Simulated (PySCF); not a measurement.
## C5H9GeN: excited-state calculation

C5H9GeN, SMILES C[NH][GeH]1[CH]=CC=[CH]1, computed with TDDFT PBE0/def2-SVPD, vertical, gas phase, core orbitals frozen in the response (PySCF 2.14.0).

The geometry comes from this level: GFN2-xTB.

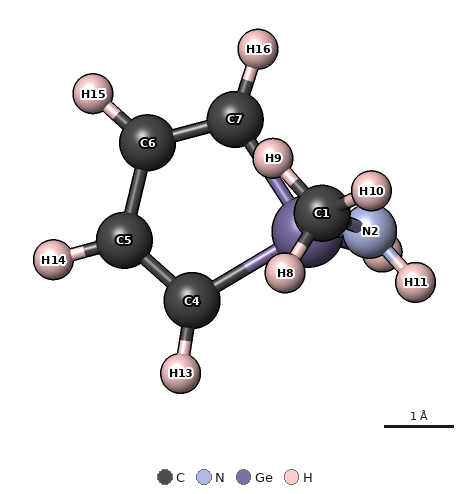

**Figure 1.** The input geometry (ball-and-stick view, seen at a tilt; atoms are numbered from 1 in the order of the input). Sticks mark near contacts.

### The input
```
{"job": {"kind": "uv", "xc": "PBE0", "basis": "def2-SVPD", "nstates": 6, "ntriplets": 2}, "charge": 0, "multiplicity": 1}
C      2.332318    -0.092671     0.223010
N      1.606326    -0.593036    -0.929568
Ge    -0.217167    -0.502263    -1.007381
C     -1.335393    -1.105636     0.508369
C     -1.950410    -0.038680     1.022162
C     -1.699677     1.263549     0.404370
C     -0.864043     1.311987    -0.635791
H      2.332542    -0.784004     1.073144
H      1.868684     0.839104     0.543987
H      3.368006     0.112401    -0.055692
H      2.004352    -1.465218    -1.251023
H     -0.535332    -1.115455    -2.350498
H     -1.468382    -2.097743     0.905444
H     -2.624672    -0.084681     1.867365
H     -2.196705     2.131539     0.817502
H     -0.628047     2.229750    -1.146811
```

The first line tells a small driver script what to run in PySCF; the rest is the geometry in Å.

Hardware: 1 CPU thread, shared host.

Run as:
```bash
OMP_NUM_THREADS=1 python <driver script> task.json out
```

### What the program printed
```
coarse grid: 60688 points
cycle   1  E = -2326.5973441280  dE =  2.033e-01  |g| = 5.911e-01  |ddm| = 7.216e+00
cycle   2  E = -2326.5600768130  dE =  3.727e-02  |g| = 7.382e-01  |ddm| = 2.482e+00
cycle   3  E = -2326.6658595844  dE = -1.058e-01  |g| = 7.477e-02  |ddm| = 1.383e+00
cycle   4  E = -2326.6668241517  dE = -9.646e-04  |g| = 3.891e-02  |ddm| = 1.797e-01
cycle   5  E = -2326.6671722514  dE = -3.481e-04  |g| = 7.578e-03  |ddm| = 8.416e-02
cycle   6  E = -2326.6671842122  dE = -1.196e-05  |g| = 4.013e-03  |ddm| = 2.213e-02
cycle   7  E = -2326.6671885393  dE = -4.327e-06  |g| = 4.622e-04  |ddm| = 6.720e-03
final grid: 128424 points
cycle   8  E = -2326.6671936844  dE = -6.290e-08  |g| = 6.277e-04  |ddm| = 1.130e-02
cycle   9  E = -2326.6671935054  dE =  1.790e-07  |g| = 1.022e-03  |ddm| = 2.595e-03
cycle  10  E = -2326.6671937874  dE = -2.819e-07  |g| = 1.203e-04  |ddm| = 1.559e-03
cycle  11  E = -2326.6671937914  dE = -4.071e-09  |g| = 1.720e-05  |ddm| = 2.632e-04
cycle  12  E = -2326.6671937915  dE = -6.003e-11  |g| = 8.014e-06  |ddm| = 4.468e-05
```

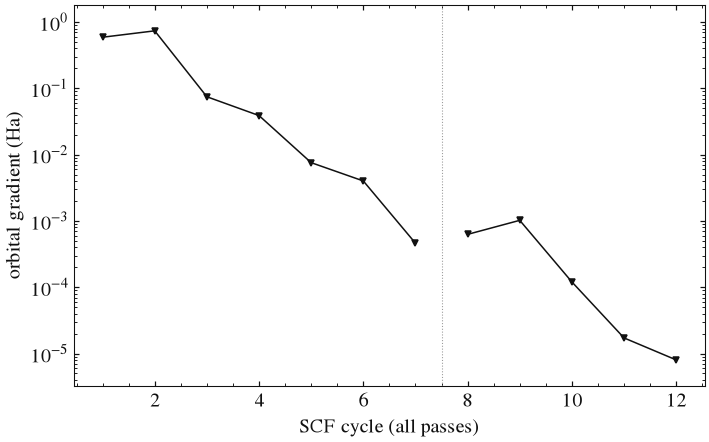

**Figure 2.** Convergence of the self-consistent field: orbital gradient against the SCF cycle. The dotted line marks the change from a coarse to the final integration grid. The first 7 cycles use a coarse grid, the final grid takes over at cycle 8, and the field converges after 12 cycles in all.

```
converged SCF energy = -2326.6671937915

Static polarisability (au): isotropic 92.056, principal 78.950 88.638 108.581

Singlet excitations
state   eV       nm        f      main configurations
  1   3.8521    321.9   0.00770   H->L 0.94
  2   4.3190    287.1   0.04819   H-1->L 0.93
  3   5.4706    226.6   0.00593   H-2->L 0.95
  4   6.0188    206.0   0.01124   H->L+1 0.53, H-3->L 0.27
  5   6.0727    204.2   0.01559   H-3->L 0.55, H->L+1 0.27
  6   6.4124    193.4   0.00171   H->L+2 0.43, H-1->L+1 0.32, H->L+1 0.10

Triplet excitations (Tamm-Dancoff, eV): 2.5985 3.6192
```

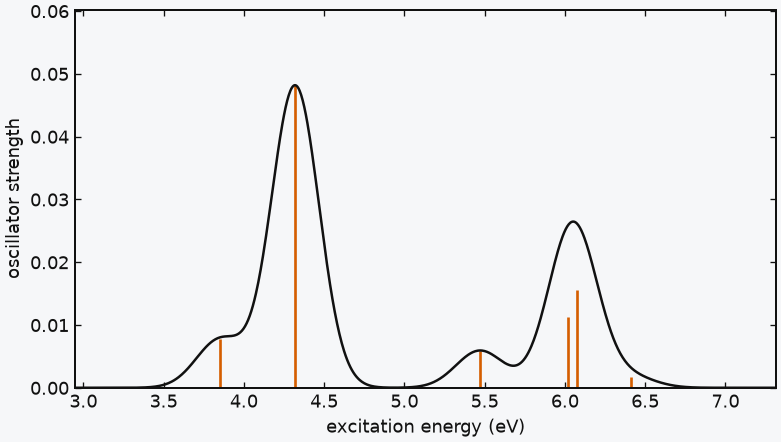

**Figure 3.** Computed excitations as sticks (degenerate states added up, dark ones marked on the axis), with a Gaussian envelope of 0.35 eV full width at half maximum, scaled to the tallest. Of the 6 states the lowest lies at 3.85 eV (f = 0.008); the strongest line is at 4.32 eV, or 287 nm (f = 0.048).

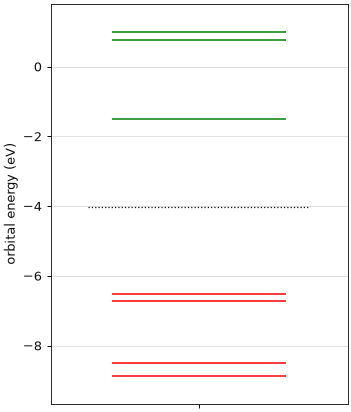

**Figure 4.** Orbital energies near the frontier; the dotted line parts filled from empty levels, and levels within 0.02 eV of each other stand side by side. Highest filled −6.52 eV, lowest empty −1.51 eV, 5.01 eV apart.

### Key numbers

- outcome: converged
- total energy: −2326.667194 hartree
- HOMO: −6.52 eV
- LUMO: −1.51 eV
- dipole moment: 0.87 D
- mean polarisability: 92.06 a.u.
- lowest singlet excitation: 3.85 eV
- wall time: 40 s
- peak memory: 0.97 GiB

### Notes

Spin–orbit coupling is left out, which matters for the heavy atoms.

Hardware used: one thread of Intel Xeon Platinum 8488C. The machine was shared with other jobs.
